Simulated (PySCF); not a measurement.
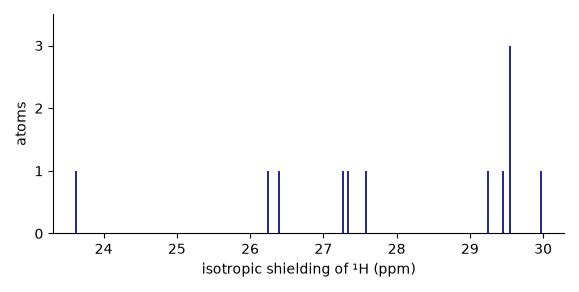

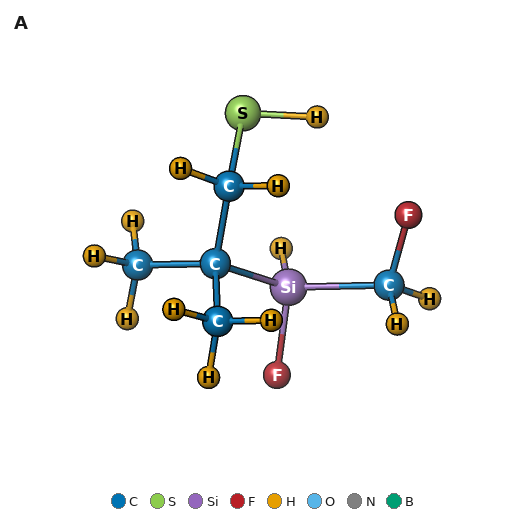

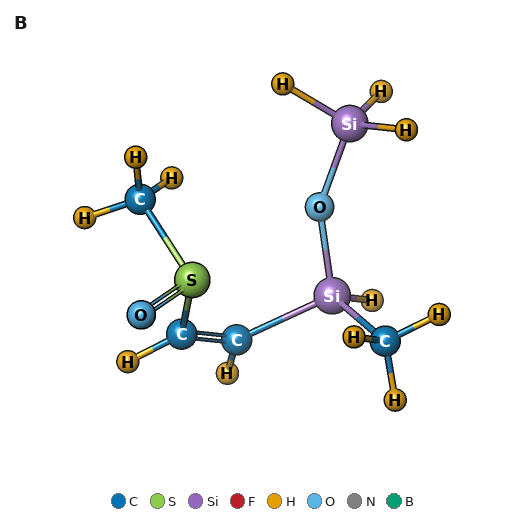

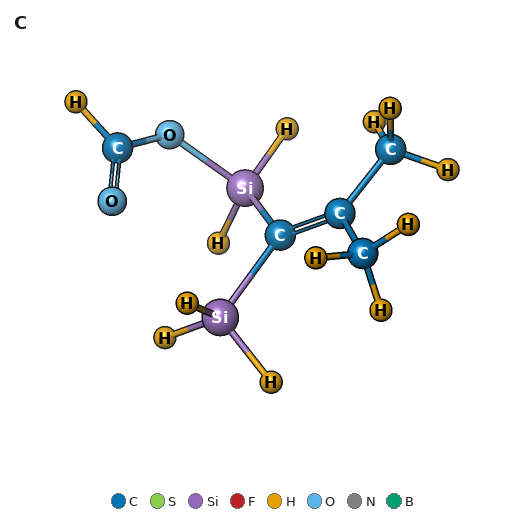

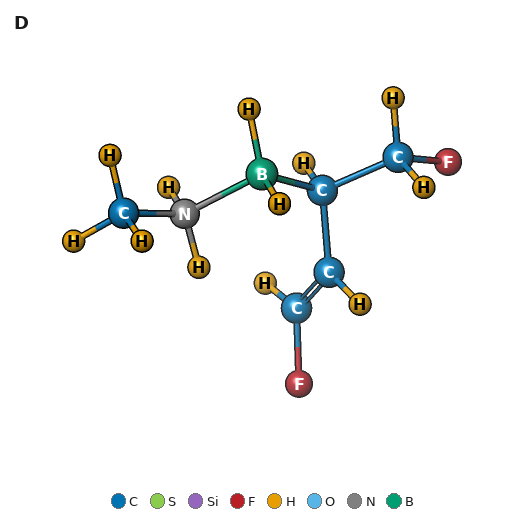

The sticks are computed shieldings of one of the molecules, for one fixed geometry (GFN2-xTB) with near-equal lines merged to their mean. Low shielding means a high chemical shift. Method: GIAO PBE0/pcSseg-1 NMR shielding, non-relativistic, gas phase (PySCF 2.14.0).

Question: Match the spectrum to a structure.

Answer: C, `CC(C)=C([SiH3])[SiH2]OC=O`. Its 12 H atoms give lines at 23.63, 26.25, 26.39, 27.27, 27.34, 27.58, 29.25, 29.45, 29.55 (3 atoms), 29.97 ppm.

The geometry is semi-empirical. Around B, Si such bond lengths and angles can be off by a tenth of an ångström or more and by several degrees, and values that hang on the shape move with them.

Timing: 4 timed runs behind this (PBE0/pcSseg-1 NMR shielding; inputs of 21 atoms) needed 54 to 81 s of wall time each, on one thread of various Arm Neoverse processors. The hosts were shared with other jobs, which can slow a run.
